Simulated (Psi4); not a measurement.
# Geometry relaxation of Cl$_{2}$ (part 1 of 3)

Cl$_{2}$, computed with TPSS/def2-TZVPD, RKS (Psi4 1.11).

The geometry comes from this level: GFN2-xTB.

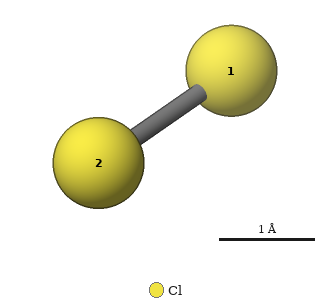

*The starting structure (ball-and-stick view, seen at an oblique angle; atoms are numbered from 1 in the order of the input).*

Bond lengths as drawn: Cl–Cl 2.02 Å.

**The input (input.in)**
```
memory 1600 MB

molecule system {
  0 1
  Cl     0.859850    -0.286310     0.440860
  Cl    -0.859850     0.286310    -0.440860
  symmetry c1
}

set {
  puream true
  scf_type pk
  dft_radial_points 99
  dft_spherical_points 590
  g_convergence gau_tight
  geom_maxiter 50
}

energy_value = optimize('tpss/def2-TZVPD')
```

Run as:
```bash
psi4 -i input.in -o input.out -n 1
```

**Output**
```
Psi4 1.11 release

gradient() will perform analytic gradient computation.

   => Loading Basis Set <=

    Name: DEF2-TZVPD
    Role: ORBITAL
    Keyword: BASIS

         ---------------------------------------------------------
                                   SCF
                              RKS Reference
                        1 Threads,   1525 MiB Core
         ---------------------------------------------------------

  ==> Geometry <==

    Molecular point group: c1
    Full point group: D_inf_h

    Geometry (in Angstrom), charge = 0, multiplicity = 1:

       Center              X                  Y                   Z               Mass
    ------------   -----------------  -----------------  -----------------  -----------------
         CL           1.007806022109     0.000000000000     0.000000000000    34.968852682000
         CL          -1.007806022109    -0.000000000000    -0.000000000000    34.968852682000

  Running in c1 symmetry.

  Rotational constants: A = ************  B =      0.23732  C =      0.23732 [cm^-1]
  Rotational constants: A = ************  B =   7114.62349  C =   7114.62349 [MHz]
  Nuclear repulsion =   75.873834115185900

  Charge       = 0
  Multiplicity = 1
  Electrons    = 34
  Nalpha       = 17
  Nbeta        = 17

  ==> Algorithm <==

  SCF Algorithm Type is PK.
  DIIS enabled.
  MOM disabled.
  Fractional occupation disabled.
  Guess Type is SAD.
  Energy threshold   = 1.00e-08
  Density threshold  = 1.00e-08
  Integral threshold = 1.00e-12

  ==> Primary Basis <==

  Basis Set: DEF2-TZVPD
    Blend: DEF2-TZVPD
    Number of shells: 32
    Number of basis functions: 92
    Number of Cartesian functions: 104
    Spherical Harmonics?: true
    Max angular momentum: 3

  ==> DFT Potential <==

   => LibXC <=

    Version 7.1.2

   => Composite Functional: TPSS <=

    TPSS Meta-GGA XC Functional

    Deriv               =              1
    GGA                 =           TRUE
    Meta                =           TRUE

    Exchange Hybrid     =          FALSE
    MP2 Hybrid          =          FALSE

   => Exchange Functionals <=

    1.0000   XC_MGGA_X_TPSS

   => Correlation Functionals <=

    1.0000   XC_MGGA_C_TPSS

   => LibXC Density Thresholds  <==

    XC_MGGA_C_TPSS:  1.00E-15
    XC_MGGA_X_TPSS:  1.00E-15

   => Molecular Quadrature <=

    Radial Scheme          =       TREUTLER
    Pruning Scheme         =           NONE
    Nuclear Scheme         =       TREUTLER

    Blocking Scheme        =         OCTREE
    BS radius alpha        =              1
    Pruning alpha          =              1
    Radial Points          =             99
    Spherical Points       =            590
    Total Points           =         113360
    Total Blocks           =            966
    Max Points             =            255
    Max Functions          =             91
    Weights Tolerance      =       1.00E-15

  ==> Integral Setup <==

  Using in-core PK algorithm.
   Calculation information:
      Number of atoms:                   2
      Number of AO shells:              32
      Number of primitives:             60
      Number of atomic orbitals:       104
      Number of basis functions:        92

      Integral cutoff                 1.00e-12
      Number of threads:                 1

  Performing in-core PK
  Using 18305562 doubles for integral storage.
  We computed 130561 shell quartets total.
  Whereas there are 139656 unique shell quartets.

  ==> DiskJK: Disk-Based J/K Matrices <==

    J tasked:                  Yes
    K tasked:                   No
    wK tasked:                  No
    Memory [MiB]:              546
    Schwarz Cutoff:          1E-12

  Cached 50.0% of DFT collocation blocks in 0.303 [GiB].

  Minimum eigenvalue in the overlap matrix is 1.9094801503E-03.
  Reciprocal condition number of the overlap matrix is 4.2445472799E-04.
    Using symmetric orthogonalization.

  ==> Pre-Iterations <==

  SCF Guess: Superposition of Atomic Densities via on-the-fly atomic UHF (no occupation information).

   -------------------------
    Irrep   Nso     Nmo
   -------------------------
     A         92      92
   -------------------------
    Total      92      92
   -------------------------

  ==> Iterations <==

                        Total Energy        Delta E     RMS |[F,P]|

   @RKS iter SAD:  -920.36307254370934   -9.20363e+02   0.00000e+00
   @RKS iter   1:  -920.41389688692232   -5.08243e-02   3.77604e-03 DIIS/ADIIS
   @RKS iter   2:  -920.42290377153904   -9.00688e-03   2.53310e-03 DIIS/ADIIS
   @RKS iter   3:  -920.43626628779441   -1.33625e-02   4.19763e-04 DIIS/ADIIS
   @RKS iter   4:  -920.43697857799123   -7.12290e-04   9.62786e-05 DIIS
   @RKS iter   5:  -920.43701582977644   -3.72518e-05   4.79217e-06 DIIS
   @RKS iter   6:  -920.43701592174034   -9.19639e-08   3.40820e-07 DIIS
   @RKS iter   7:  -920.43701592217781   -4.37467e-10   2.58394e-08 DIIS
   @RKS iter   8:  -920.43701592217883   -1.02318e-12   2.92641e-09 DIIS
  Energy and wave function converged.

  ==> Post-Iterations <==

   Electrons on quadrature grid:
      Ntotal   =   33.9999997101 ; deviation = -2.899e-07

    Orbital Energies [Eh]
    ---------------------

    Doubly Occupied:

       1A   -101.047693     2A   -101.047685     3A     -9.294819
       4A     -9.294818     5A     -7.078759     6A     -7.078653
       7A     -7.062262     8A     -7.062262     9A     -7.062260
      10A     -7.062260    11A     -0.868978    12A     -0.718534
      13A     -0.441830    14A     -0.369908    15A     -0.369908
      16A     -0.275429    17A     -0.275429

    Virtual:

      18A     -0.160077    19A      0.029694    20A      0.029765
      21A      0.042528    22A      0.042528    23A      0.054552
      24A      0.074078    25A      0.074078    26A      0.120410
      27A      0.120410    28A      0.145150    29A      0.145150
      30A      0.183404    31A      0.219378    32A      0.219378
      33A      0.223325    34A      0.249842    35A      0.283200
      36A      0.283200    37A      0.425037    38A      0.425037
      39A      0.456578    40A      0.464092    41A      0.464092
      42A      0.509107    43A      0.509108    44A      0.558990
      45A      0.558990    46A      0.572429    47A      0.572429
      48A      0.577840    49A      0.624504    50A      0.624504
      51A      0.650151    52A      0.704138    53A      0.813214
      54A      1.247511    55A      1.727659    56A      1.727659
      57A      1.764166    58A      1.764172    59A      1.820792
      60A      1.865134    61A      1.865138    62A      1.865275
      63A      1.865275    64A      1.880237    65A      1.884311
      66A      1.884311    67A      1.909024    68A      1.909026
      69A      2.008916    70A      2.008916    71A      2.046742
      72A      2.046742    73A      2.169449    74A      2.169450
      75A      2.226507    76A      2.226507    77A      2.245063
      78A      2.277937    79A      2.305719    80A      2.305719
      81A      2.353001    82A      2.689010    83A      2.689010
      84A      3.726732    85A     10.575695    86A     10.575695
      87A     10.696524    88A     10.696524    89A     10.718418
      90A     11.118133    91A     24.508361    92A     25.168641

    Final Occupation by Irrep:
              A
    DOCC [    17 ]
    NA   [    17 ]
    NB   [    17 ]

  @RKS Final Energy:  -920.43701592217883

   => Energetics <=

    Nuclear Repulsion Energy =             75.8738341151859004
    One-Electron Energy =               -1421.3589274002783895
    Two-Electron Energy =                 481.5556576166209766
    DFT Exchange-Correlation Energy =     -56.5075802537073031
    Empirical Dispersion Energy =           0.0000000000000000
    VV10 Nonlocal Energy =                  0.0000000000000000
    Total Energy =                       -920.4370159221788299

Computation Completed

Properties will be evaluated at   0.000000,   0.000000,   0.000000 [a0]

Properties computed using the SCF density matrix

 Multipole Moments:

 ------------------------------------------------------------------------------------
     Multipole            Electronic (a.u.)      Nuclear  (a.u.)        Total (a.u.)
 ------------------------------------------------------------------------------------

 L = 1.  Multiply by 2.5417464519 to convert [e a0] to [Debye]
 Dipole X            :          0.0000000            0.0000000            0.0000000
 Dipole Y            :          0.0000000            0.0000000            0.0000000
 Dipole Z            :          0.0000000            0.0000000            0.0000000
 Magnitude           :                                                    0.0000000

 ------------------------------------------------------------------------------------

	total time  =          8 seconds =       0.13 minutes

         ------------------------------------------------------------
                                   SCF GRAD
         ------------------------------------------------------------

  ==> Geometry <==

    Molecular point group: c1
    Full point group: D_inf_h

    Geometry (in Angstrom), charge = 0, multiplicity = 1:

       Center              X                  Y                   Z               Mass
    ------------   -----------------  -----------------  -----------------  -----------------
         CL           1.007806022109     0.000000000000     0.000000000000    34.968852682000
         CL          -1.007806022109    -0.000000000000    -0.000000000000    34.968852682000

  Nuclear repulsion =   75.873834115185900

  ==> Basis Set <==

  Basis Set: DEF2-TZVPD
    Blend: DEF2-TZVPD
    Number of shells: 32
    Number of basis functions: 92
    Number of Cartesian functions: 104
    Spherical Harmonics?: true
    Max angular momentum: 3

  ==> DirectJKGrad: Integral-Direct SCF Gradients <==

    Gradient:                    1
    J tasked:                  Yes
    K tasked:                   No
    wK tasked:                  No
    Integrals threads:           1
    Schwarz Cutoff:          1E-12

   => Molecular Quadrature <=

    Radial Scheme          =       TREUTLER
    Pruning Scheme         =           NONE
    Nuclear Scheme         =       TREUTLER

    Blocking Scheme        =         OCTREE
    BS radius alpha        =              1
    Pruning alpha          =              1
    Radial Points          =             99
    Spherical Points       =            590
    Total Points           =         113360
    Total Blocks           =            966
    Max Points             =            255
    Max Functions          =             91
    Weights Tolerance      =       1.00E-15

  -Total Gradient:
     Atom            X                  Y                   Z
    ------   -----------------  -----------------  -----------------
       1        0.002338583877    -0.000000000000    -0.000000000000
       2       -0.002338583877     0.000000000000     0.000000000000

	total time  =          4 seconds =       0.07 minutes

    			-----------------------------------------

    			 OPTKING 3.0: for geometry optimizations

    			        with contributions from

    			-----------------------------------------

	                            ===> Fragment 1 <==

	 Z (Atomic Numbers)          Masses                          Geom
	      17.000000            34.968853          1.90447737  0.00000000  0.00000000
	      17.000000            34.968853         -1.90447737 -0.00000000 -0.00000000

	 - Coordinate -           - BOHR/RAD -       - ANG/DEG -
	 R(1,2)           =         3.808955           2.015612

	        --- Internal Coordinate Step in ANG or DEG, aJ/ANG or AJ/DEG ---
	-------------------------------------------------------------------------------
	           Coordinate      Previous         Force          Change          New
	           ----------      --------        ------          ------        ------
	               R(1,2)       2.01561       -0.01927       -0.00377       2.01185
	-------------------------------------------------------------------------------

	                                 ==> Convergence Check <==

	Measures of convergence in internal coordinates in au.

	Criteria marked as inactive (o), active & met (*), and active & unmet ( ).

	----------------------------------------------------------------------------------------------~
	   Step    Total Energy     Delta E     Max Force     RMS Force      Max Disp      RMS Disp   ~
	----------------------------------------------------------------------------------------------~
	  Convergence Criteria              o    1.50e-05 *    1.00e-05 *    6.00e-05 *    4.00e-05 *~
	----------------------------------------------------------------------------------------------~
	     1    -920.43701592   -9.20e+02 o    2.34e-03      2.34e-03      7.12e-03      7.12e-03    ~
	----------------------------------------------------------------------------------------------

Next Geometry in Ang
	Fragment 1 (Ang)

	   Cl   1.0059231733   0.0000000000   0.0000000000
	   Cl  -1.0059231733  -0.0000000000  -0.0000000000

    Structure for next step:
    Molecular point group: c1
    Full point group: D_inf_h

    Geometry (in Angstrom), charge = 0, multiplicity = 1:

    CL           1.005923173319     0.000000000000     0.000000000000
    CL          -1.005923173319    -0.000000000000    -0.000000000000

gradient() will perform analytic gradient computation.

  ==> Geometry <==
```

The Psi4 run behind this (2 atoms in its input, 3 SCF iterations) needed 42 s on one thread of AMD EPYC 7B13 (Zen 3). The host was shared with other jobs.
